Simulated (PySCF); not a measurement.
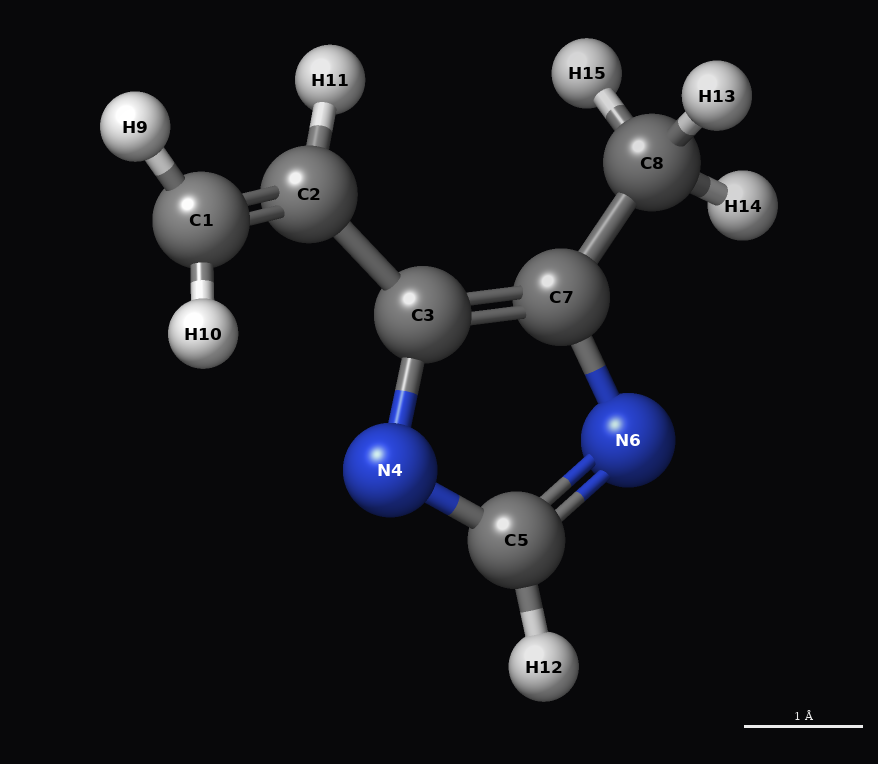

Orthographic view with a scale bar. The species has charge −1 and is a spin singlet. Geometry: a frame of a GFN2-xTB molecular-dynamics simulation, not a minimum.

Give an XYZ file in the frame of the picture: x to the right, y up, z towards the viewer, origin at the mean of the atomic positions.

```xyz
15
C6H7N2
C   -2.23   0.52   1.58
C   -1.31   0.74   0.60
C   -0.34  -0.29   0.12
N   -0.62  -1.61   0.34
C    0.46  -2.21  -0.09
N    1.41  -1.36  -0.75
C    0.84  -0.13  -0.61
C    1.62   1.02  -1.07
H   -2.80   1.32   1.91
H   -2.22  -0.45   1.87
H   -1.13   1.72   0.02
H    0.69  -3.29  -0.14
H    2.17   1.59  -0.38
H    2.39   0.65  -1.77
H    1.06   1.78  -1.63
```

Timing: the PBE0/pcSseg-1 NMR shielding run behind this (15 atoms in its input) took 15 s of wall time on one thread (processor not recorded).
